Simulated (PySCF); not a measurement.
# C₁₂H₃₂Si₃: NMR shifts, electronic excitations

Wanted: NMR shifts, electronic excitations for C₁₂H₃₂Si₃ (`C[Si](C)(C)CC[Si](C)(C)CC[Si](C)(C)C`).

Programs: PySCF 2.14.0, with routines of our own; each step states its level. All values are computed. Atoms count from 0.

### 1 The starting structure

47 atoms, charge 0, multiplicity 1; geometry from: GFN2-xTB.

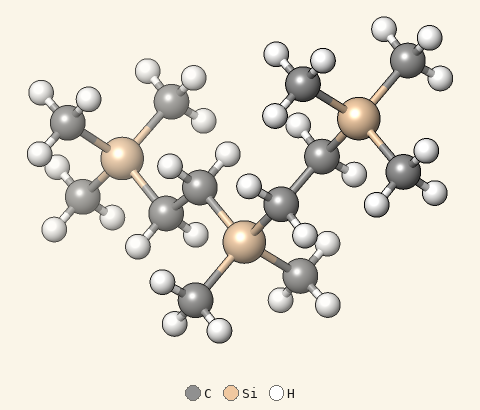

The starting geometry (carbon grey, silicon light orange, hydrogen white).

### 2 Geometry optimisation at PBE0-D3(BJ)/def2-SVP

Job settings and geometry (Å):

```
{"job": {"xc": "PBE0", "basis": "def2-SVP", "d3": "d3bj", "grid": 1, "kind": "geom"}, "charge": 0, "multiplicity": 1}
C      4.014146    -0.095115     2.242775
Si     3.993999     0.491998     0.425620
C      4.508353     2.329562     0.354869
C      5.229731    -0.546149    -0.595991
C      2.231056     0.318919    -0.299502
C      1.701184    -1.116084    -0.295977
Si    -0.064040    -1.284675    -1.016737
C     -0.081880    -0.683636    -2.830620
C     -0.570386    -3.125059    -0.950416
C     -1.276596    -0.239672     0.033035
C     -2.735535    -0.347043    -0.415649
Si    -3.935048     0.709445     0.637203
C     -3.455470     2.554804     0.521087
C     -5.706157     0.476776    -0.035648
C     -3.876859     0.147825     2.462016
H      3.303607     0.463283     2.844467
H      3.757326    -1.146734     2.322372
H      4.994894     0.035887     2.689621
H      3.830525     2.953234     0.928824
H      5.505351     2.473907     0.758059
H      4.511987     2.701549    -0.664658
H      6.245266    -0.422858    -0.231979
H      4.991949    -1.604402    -0.549599
H      5.220502    -0.253148    -1.641547
H      1.543260     0.948811     0.265570
H      2.220388     0.695513    -1.322737
H      1.714987    -1.495310     0.726054
H      2.384745    -1.746112    -0.865036
H      0.645289    -1.222003    -3.431262
H      0.154994     0.373848    -2.898195
H     -1.055696    -0.830425    -3.287629
H     -1.554635    -3.279069    -1.380223
H     -0.596992    -3.489768     0.071763
H      0.126566    -3.747674    -1.502484
H     -1.206965    -0.545077     1.077653
H     -0.977334     0.808039    -0.001103
H     -2.807036    -0.046006    -1.461190
H     -3.041300    -1.392994    -0.377819
H     -2.464761     2.734478     0.926699
H     -4.150385     3.178858     1.074568
H     -3.456912     2.898103    -0.509087
H     -6.422720     1.059323     0.534194
H     -5.780488     0.791101    -1.071737
H     -6.015160    -0.562498     0.013744
H     -4.124350    -0.905057     2.558309
H     -4.582322     0.706770     3.069344
H     -2.890931     0.294281     2.891839
```

Run with:

```bash
OMP_NUM_THREADS=4 python large_run.py task.json out
```

The driver reads the jobs from task.json and runs them one after another.

What it wrote:

```text
step   0  E = -1343.61248266  max force = 0.017714
step   1  E = -1343.62111274  max force = 0.003134
step   2  E = -1343.62136059  max force = 0.001217
step   3  E = -1343.62141090  max force = 0.000226
step   4  E = -1343.62142299  max force = 0.000280
optimisation converged
```

Wall time 2.3 min (4 threads of Arm Neoverse V2, shared host); peak memory 3.2 GiB.

Along the way:

| step | energy from step 0 (eV) | largest force component (eV/Å) |
| --- | --- | --- |
| 0 | 0.0000 | 0.9109 |
| 1 | -0.2348 | 0.1612 |
| 2 | -0.2416 | 0.0626 |
| 3 | -0.2429 | 0.0116 |
| 4 | -0.2433 | 0.0144 |

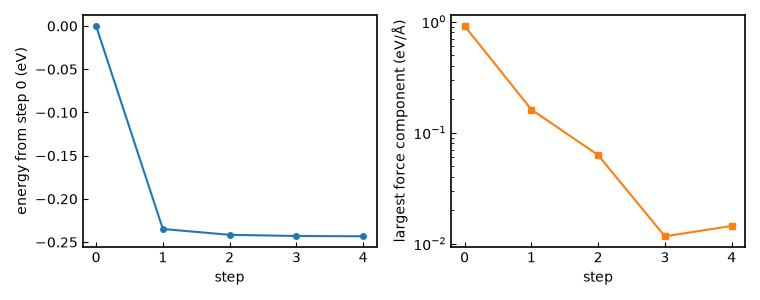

Energy and force, step by step.

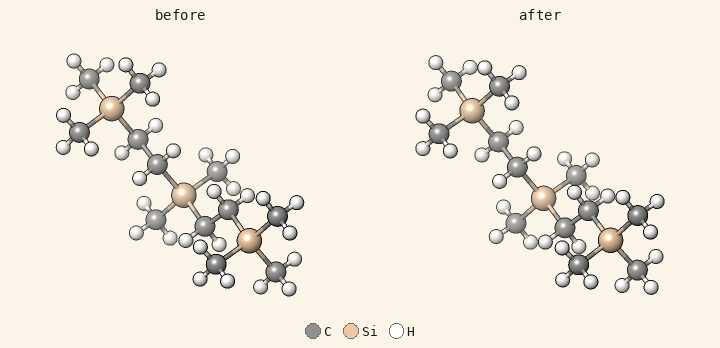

The geometry before (left) and after (right).

Close pairs (by a distance rule), those that changed most:

| bond | before (Å) | after (Å) | change (Å) |
| --- | --- | --- | --- |
| Si6–C7 | 1.911 | 1.885 | -0.026 |
| Si11–C14 | 1.910 | 1.885 | -0.025 |
| Si1–C3 | 1.910 | 1.885 | -0.025 |
| Si11–C12 | 1.910 | 1.885 | -0.025 |
| C0–Si1 | 1.910 | 1.884 | -0.025 |
| Si6–C8 | 1.910 | 1.885 | -0.025 |
| Si1–C2 | 1.910 | 1.885 | -0.025 |
| Si11–C13 | 1.909 | 1.885 | -0.024 |

The final coordinates are the input of the step that follows.

| at the end point | value |
| --- | --- |
| point group (found at 0.08 Å tolerance) | C1 |
| rotational constants (GHz, main isotopes) | 0.608, 0.155, 0.141 |
| dipole moment (D) | 0.02 |

### 3 NMR shifts: GIAO PBE0/pcSseg-2

Job settings and geometry (Å):

```
{"job": {"kind": "nmr", "xc": "PBE0", "basis": "pcSseg-2", "pop": true}, "charge": 0, "multiplicity": 1}
C      4.050567    -0.025409     2.204206
Si     3.979099     0.580211     0.421145
C      4.449458     2.403926     0.353238
C      5.182223    -0.420478    -0.629291
C      2.223906     0.360447    -0.249183
C      1.709569    -1.085917    -0.230044
Si    -0.027768    -1.317882    -0.942585
C     -0.046469    -0.755381    -2.741808
C     -0.502617    -3.139560    -0.846475
C     -1.262947    -0.287024     0.053347
C     -2.718116    -0.396787    -0.423520
Si    -3.955178     0.627307     0.576383
C     -3.466971     2.446652     0.510763
C     -5.679030     0.410249    -0.154032
C     -3.954022     0.042294     2.368014
H      3.340082     0.527575     2.839396
H      3.800388    -1.095911     2.271498
H      5.057539     0.109940     2.629853
H      3.745895     3.018245     0.937473
H      5.458962     2.569163     0.762365
H      4.442328     2.778190    -0.682956
H      6.217757    -0.292027    -0.276014
H      4.948193    -1.496060    -0.590707
H      5.145132    -0.104341    -1.684084
H      1.552487     1.017496     0.332833
H      2.204415     0.762704    -1.278557
H      1.710991    -1.482447     0.801486
H      2.393612    -1.744936    -0.795623
H      0.692526    -1.314624    -3.337561
H      0.193563     0.316341    -2.826479
H     -1.034814    -0.914567    -3.200798
H     -1.500531    -3.316404    -1.277770
H     -0.519875    -3.490204     0.197917
H      0.215206    -3.765722    -1.399857
H     -1.179621    -0.591028     1.112922
H     -0.929742     0.765840     0.023673
H     -2.800319    -0.089301    -1.481964
H     -3.053964    -1.449536    -0.399264
H     -2.464986     2.607645     0.938681
H     -4.176888     3.067622     1.079940
H     -3.454025     2.816440    -0.527091
H     -6.424827     0.995073     0.407791
H     -5.711575     0.744231    -1.203339
H     -5.991832    -0.645807    -0.127173
H     -4.219016    -1.024983     2.435920
H     -4.682249     0.608595     2.970096
H     -2.963742     0.173815     2.832001
```

Method: GIAO PBE0/pcSseg-2 NMR shielding, non-relativistic, gas phase.

What it wrote:

```text
start: PBE on a coarse grid of 35724 points
cycle   1  E = -1343.7001852547  dE =  3.058e-01  |g| = 1.399e+00  |ddm| = 4.625e+00
cycle   2  E = -1342.9241213901  dE =  7.761e-01  |g| = 2.143e+00  |ddm| = 2.932e+00
cycle   3  E = -1344.2035271605  dE = -1.279e+00  |g| = 1.400e-01  |ddm| = 2.180e+00
cycle   4  E = -1344.2074390694  dE = -3.912e-03  |g| = 8.097e-02  |ddm| = 2.478e-01
cycle   5  E = -1344.2090623395  dE = -1.623e-03  |g| = 2.290e-02  |ddm| = 8.538e-02
cycle   6  E = -1344.2091927586  dE = -1.304e-04  |g| = 4.291e-03  |ddm| = 2.335e-02
final grid: 306899 points
cycle   7  E = -1344.4158081212  dE = -1.183e-02  |g| = 3.645e-02  |ddm| = 3.894e-01
cycle   8  E = -1344.4157878316  dE =  2.029e-05  |g| = 3.562e-02  |ddm| = 5.495e-02
cycle   9  E = -1344.4161100091  dE = -3.222e-04  |g| = 3.257e-03  |ddm| = 2.752e-02
cycle  10  E = -1344.4161134994  dE = -3.490e-06  |g| = 1.128e-03  |ddm| = 4.020e-03
cycle  11  E = -1344.4161153554  dE = -1.856e-06  |g| = 3.528e-04  |ddm| = 1.263e-03
cycle  12  E = -1344.4161149641  dE =  3.913e-07  |g| = 6.728e-05  |ddm| = 3.413e-04
converged SCF energy = -1344.4161149641

GIAO shielding tensors (ppm)
atom      isotropic    diamagn.    paramagn.     s11        s22        s33       span
  0 C      187.621     249.098     -61.477    182.316    186.541    194.006     11.689
  1 Si     338.749     881.365    -542.616    332.548    337.227    346.471     13.922
  2 C      185.089     243.355     -58.266    181.697    183.008    190.561      8.864
  3 C      187.654     244.864     -57.210    182.041    186.437    194.483     12.443
  4 C      172.684     256.751     -84.068    165.143    173.048    179.861     14.719
  5 C      173.246     250.710     -77.464    165.570    173.335    180.832     15.262
  6 Si     336.330     885.700    -549.370    330.856    333.277    344.857     14.002
  7 C      190.896     251.555     -60.658    184.541    192.680    195.468     10.927
  8 C      188.256     246.884     -58.628    183.422    186.901    194.446     11.024
  9 C      176.454     259.242     -82.787    167.315    179.319    182.730     15.415
 10 C      173.142     248.827     -75.685    165.021    173.849    180.556     15.535
 11 Si     338.547     880.370    -541.823    332.021    336.986    346.632     14.611
 12 C      187.604     251.018     -63.414    182.810    186.071    193.931     11.122
 13 C      185.018     238.560     -53.542    181.681    182.588    190.785      9.104
 14 C      187.574     248.641     -61.067    182.310    186.276    194.137     11.828
 15 H       31.471      35.004      -3.532     27.301     29.352     37.761     10.459
 16 H       31.004      34.292      -3.289     26.476     30.292     36.243      9.767
 17 H       31.346      28.351       2.995     27.017     28.425     38.597     11.580
 18 H       31.315      32.953      -1.637     26.994     29.592     37.360     10.366
 19 H       31.229      26.742       4.488     26.879     28.380     38.429     11.551
 20 H       31.306      31.061       0.245     27.299     29.200     37.420     10.121
 21 H       31.341      26.286       5.056     27.019     28.447     38.559     11.541
 22 H       31.002      32.417      -1.415     26.253     30.413     36.340     10.086
 23 H       31.482      31.056       0.427     27.378     29.187     37.882     10.504
 24 H       30.917      42.270     -11.353     24.454     32.779     35.518     11.064
 25 H       30.891      40.181      -9.291     25.208     32.868     34.597      9.390
 26 H       30.888      39.951      -9.063     25.390     32.536     34.739      9.350
 27 H       30.849      38.212      -7.363     24.628     32.437     35.482     10.854
 28 H       31.550      33.627      -2.077     27.350     28.711     38.589     11.239
 29 H       31.207      37.343      -6.135     27.443     29.458     36.721      9.278
 30 H       31.093      34.562      -3.469     26.087     29.960     37.231     11.144
 31 H       31.004      33.139      -2.135     26.081     29.871     37.060     10.979
 32 H       31.519      34.170      -2.652     28.008     28.774     37.774      9.766
 33 H       31.401      31.875      -0.474     26.979     29.018     38.206     11.227
 34 H       31.080      42.952     -11.872     24.926     33.236     35.079     10.153
 35 H       30.576      44.065     -13.489     23.520     33.053     35.153     11.633
 36 H       30.936      37.151      -6.215     24.864     32.858     35.088     10.224
 37 H       30.854      36.498      -5.644     24.779     32.708     35.074     10.295
 38 H       30.983      37.420      -6.436     26.049     30.267     36.634     10.585
 39 H       31.333      29.861       1.472     27.079     28.444     38.478     11.398
 40 H       31.453      33.845      -2.392     27.694     28.938     37.728     10.034
 41 H       31.221      24.893       6.328     26.857     28.462     38.344     11.486
 42 H       31.302      28.678       2.624     27.048     29.374     37.485     10.437
 43 H       31.296      27.858       3.437     27.063     29.279     37.546     10.482
 44 H       31.471      31.951      -0.481     27.554     28.961     37.897     10.344
 45 H       31.340      28.847       2.494     27.143     28.386     38.492     11.349
 46 H       31.006      36.331      -5.325     26.103     30.438     36.479     10.376
```

Wall time 98 s (4 threads of Arm Neoverse V2, shared host); peak memory 3.9 GiB.

The references, computed at this level on geometries of the same kind, shield at (ppm): ¹H TMS 31.25, ¹³C TMS 184.1, ²⁹Si TMS 341.3. Their shielding less the atom's gives the shift. The references are single molecules in the gas phase. Atoms listed in one row are averaged.

| atoms | environment | σ (ppm) | δ (ppm) |
| --- | --- | --- | --- |
| C4, C10 | sp3 CH2 bonded to Si | 172.9 | 11.2 |
| C5, C9 | sp3 CH2 bonded to Si | 174.9 | 9.3 |
| C0, C2, C3, C12, C13, C14 | methyl carbon bonded to Si | 186.8 | -2.6 |
| C7, C8 | methyl carbon bonded to Si | 189.6 | -5.5 |
| H26, H27, H34, H35 | hydrogen on an sp3 CH2 bonded to Si | 30.85 | 0.40 |
| H24, H25, H36, H37 | hydrogen on an sp3 CH2 bonded to Si | 30.90 | 0.35 |
| H15, H16, H17, H18, H19 and 13 more | hydrogen on a methyl carbon bonded to Si | 31.27 | -0.03 |
| H28, H29, H30, H31, H32, H33 | hydrogen on a methyl carbon bonded to Si | 31.30 | -0.05 |
| Si6 | silicon bonded to 4 C | 336.3 | 5.0 |
| Si1, Si11 | silicon bonded to 4 C | 338.6 | 2.6 |

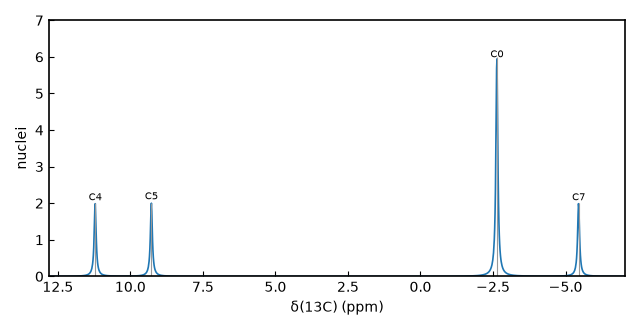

¹³C lines at the computed shifts, without couplings. Lines are broadened to a width of 0.08 ppm (Lorentzian).

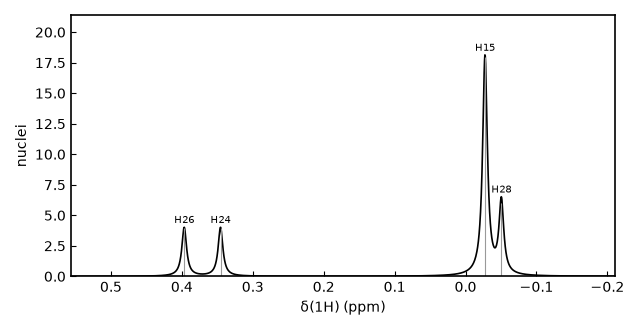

¹H lines at the computed shifts, without couplings. Lines are broadened to a width of 0.01 ppm (Lorentzian).

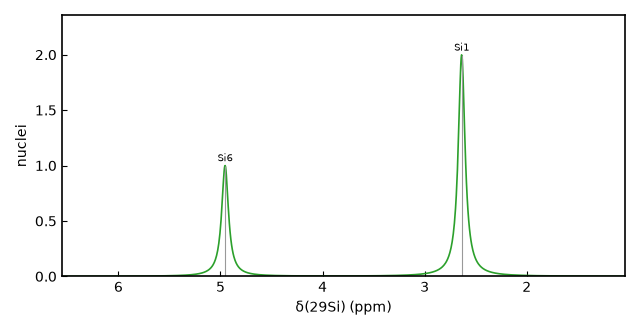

²⁹Si lines at the computed shifts, without couplings. Lines are broadened to a width of 0.08 ppm (Lorentzian).

The run also stored atomic charges by several schemes (e):

| atoms | Mulliken | IAO | Hirshfeld | ESP fit |
| --- | --- | --- | --- | --- |
| C0, C2, C3, C12, C13, C14 | -0.28 | -0.74 | -0.22 | -0.78 |
| Si1, Si11 | 0.57 | 1.12 | 0.40 | 1.11 |
| C4, C10 | -0.25 | -0.54 | -0.17 | -0.43 |
| C5, C9 | -0.26 | -0.54 | -0.17 | -0.32 |
| Si6 | 0.56 | 1.11 | 0.39 | 1.03 |
| C7, C8 | -0.28 | -0.74 | -0.22 | -0.76 |

Hirshfeld charges:

C0 -0.22; Si1 0.40; C2 -0.22; C3 -0.22; C4 -0.17; C5 -0.17; Si6 0.39; C7 -0.22; C8 -0.22; C9 -0.17; C10 -0.17; Si11 0.40; C12 -0.22; C13 -0.22; C14 -0.22; H15 0.04; H16 0.04; H17 0.04; H18 0.04; H19 0.04; H20 0.04; H21 0.04; H22 0.04; H23 0.04; H24 0.04; H25 0.04; H26 0.04; H27 0.04; H28 0.04; H29 0.04; H30 0.04; H31 0.04; H32 0.04; H33 0.04; H34 0.04; H35 0.04; H36 0.04; H37 0.04; H38 0.04; H39 0.04; H40 0.04; H41 0.04; H42 0.04; H43 0.04; H44 0.04; H45 0.04; H46 0.04

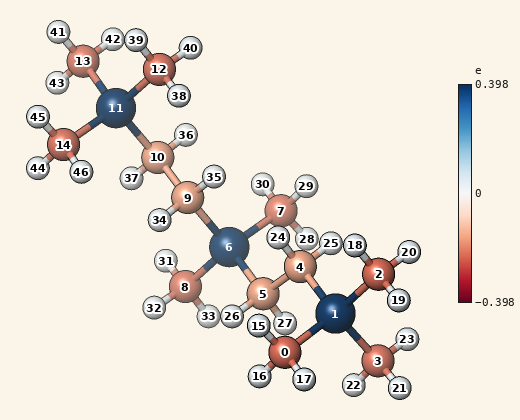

Hirshfeld charges, as colours on the atoms.

Mayer bond orders: C0–Si1 0.95, Si1–C2 0.98, Si1–C3 0.95, Si1–C4 0.92, C4–C5 0.83, C5–Si6 0.94, Si6–C7 0.95, Si6–C8 0.98, Si6–C9 0.92, C9–C10 0.83, C10–Si11 0.92, Si11–C12 0.95, Si11–C13 0.98, Si11–C14 0.95.

### 4 NMR shifts: GIAO B3LYP/pcSseg-2

Settings changed since step 3:

```diff
@@ -1,2 +1,2 @@
-{"job": {"kind": "nmr", "xc": "PBE0", "basis": "pcSseg-2", "pop": true}, "charge": 0, "multiplicity": 1}
+{"job": {"kind": "nmr", "xc": "B3LYP", "basis": "pcSseg-2", "pop": false}, "charge": 0, "multiplicity": 1}
 C      4.050567    -0.025409     2.204206
```

Method: GIAO B3LYP/pcSseg-2 NMR shielding, non-relativistic, gas phase.

What it wrote:

```text
start: PBE on a coarse grid of 35724 points
cycle   1  E = -1343.7001852563  dE =  3.058e-01  |g| = 1.399e+00  |ddm| = 4.625e+00
cycle   2  E = -1342.9241213808  dE =  7.761e-01  |g| = 2.143e+00  |ddm| = 2.932e+00
cycle   3  E = -1344.2035271295  dE = -1.279e+00  |g| = 1.400e-01  |ddm| = 2.180e+00
cycle   4  E = -1344.2074396102  dE = -3.912e-03  |g| = 8.097e-02  |ddm| = 2.478e-01
cycle   5  E = -1344.2090631771  dE = -1.624e-03  |g| = 2.290e-02  |ddm| = 8.538e-02
cycle   6  E = -1344.2091921172  dE = -1.289e-04  |g| = 4.291e-03  |ddm| = 2.335e-02
final grid: 306899 points
cycle   7  E = -1345.4745891685  dE = -8.252e-03  |g| = 3.889e-02  |ddm| = 3.784e-01
cycle   8  E = -1345.4746673528  dE = -7.818e-05  |g| = 3.421e-02  |ddm| = 9.794e-02
cycle   9  E = -1345.4750229296  dE = -3.556e-04  |g| = 5.474e-03  |ddm| = 4.353e-02
cycle  10  E = -1345.4750261913  dE = -3.262e-06  |g| = 1.930e-03  |ddm| = 4.530e-03
cycle  11  E = -1345.4750261323  dE =  5.910e-08  |g| = 7.664e-04  |ddm| = 2.443e-03
cycle  12  E = -1345.4750257419  dE =  3.904e-07  |g| = 1.162e-04  |ddm| = 6.794e-04
cycle  13  E = -1345.4750266829  dE = -9.410e-07  |g| = 3.755e-05  |ddm| = 1.508e-04
converged SCF energy = -1345.4750266829

GIAO shielding tensors (ppm)
atom      isotropic    diamagn.    paramagn.     s11        s22        s33       span
  0 C      182.738     246.359     -63.620    177.162    181.762    189.291     12.129
  1 Si     322.118     880.228    -558.109    316.178    320.598    329.579     13.401
  2 C      180.156     240.491     -60.335    176.508    177.774    186.185      9.677
  3 C      182.778     241.815     -59.038    176.868    181.662    189.803     12.935
  4 C      166.548     255.150     -88.603    158.952    166.535    174.156     15.204
  5 C      167.139     248.102     -80.963    159.428    166.841    175.148     15.720
  6 Si     319.773     884.271    -564.498    314.448    316.848    328.023     13.575
  7 C      186.080     248.687     -62.607    179.620    188.001    190.619     10.999
  8 C      183.379     243.923     -60.544    178.252    182.121    189.765     11.513
  9 C      170.429     257.107     -86.679    161.098    173.418    176.769     15.671
 10 C      167.005     246.842     -79.837    158.839    167.326    174.849     16.010
 11 Si     321.908     879.186    -557.278    315.631    320.335    329.757     14.126
 12 C      182.727     248.557     -65.830    177.654    181.295    189.231     11.577
 13 C      180.083     235.213     -55.130    176.495    177.348    186.406      9.911
 14 C      182.705     245.982     -63.277    177.142    181.504    189.470     12.328
 15 H       31.619      34.601      -2.982     27.640     29.643     37.573      9.933
 16 H       31.140      33.990      -2.850     26.807     30.544     36.069      9.262
 17 H       31.496      28.973       2.523     27.391     28.705     38.391     11.000
 18 H       31.462      32.619      -1.157     27.361     29.847     37.178      9.817
 19 H       31.373      27.491       3.882     27.247     28.644     38.228     10.981
 20 H       31.454      31.065       0.389     27.662     29.459     37.240      9.578
 21 H       31.491      27.046       4.445     27.393     28.725     38.354     10.961
 22 H       31.138      32.226      -1.088     26.590     30.658     36.165      9.575
 23 H       31.630      31.082       0.548     27.720     29.474     37.695      9.976
 24 H       31.080      41.365     -10.285     24.914     32.977     35.348     10.434
 25 H       31.059      39.619      -8.560     25.661     33.096     34.420      8.758
 26 H       31.056      39.405      -8.349     25.837     32.769     34.563      8.726
 27 H       31.013      37.985      -6.971     25.083     32.669     35.288     10.205
 28 H       31.701      33.653      -1.952     27.708     29.011     38.386     10.678
 29 H       31.347      36.856      -5.509     27.766     29.729     36.545      8.779
 30 H       31.236      34.432      -3.196     26.435     30.229     37.044     10.609
 31 H       31.142      33.073      -1.931     26.426     30.124     36.876     10.449
 32 H       31.668      33.958      -2.290     28.369     29.045     37.589      9.220
 33 H       31.554      32.035      -0.480     27.364     29.288     38.011     10.647
 34 H       31.250      42.263     -11.013     25.381     33.470     34.898      9.516
 35 H       30.729      43.212     -12.483     23.959     33.054     35.175     11.215
 36 H       31.102      36.653      -5.552     25.315     33.078     34.911      9.596
 37 H       31.020      36.138      -5.118     25.235     32.927     34.898      9.663
 38 H       31.120      36.724      -5.605     26.388     30.514     36.456     10.068
 39 H       31.482      30.298       1.184     27.453     28.722     38.272     10.819
 40 H       31.601      33.670      -2.069     28.013     29.247     37.542      9.529
 41 H       31.366      25.608       5.758     27.227     28.724     38.145     10.918
 42 H       31.450      28.731       2.718     27.419     29.624     37.306      9.887
 43 H       31.443      28.055       3.388     27.433     29.531     37.366      9.933
 44 H       31.618      31.967      -0.349     27.886     29.258     37.711      9.825
 45 H       31.489      29.347       2.142     27.516     28.664     38.288     10.772
 46 H       31.144      35.702      -4.558     26.447     30.682     36.302      9.855
```

It took 1.7 min on 4 threads of Arm Neoverse V2, shared host; peak memory 3.8 GiB.

(Continued in part 2 of 2.)
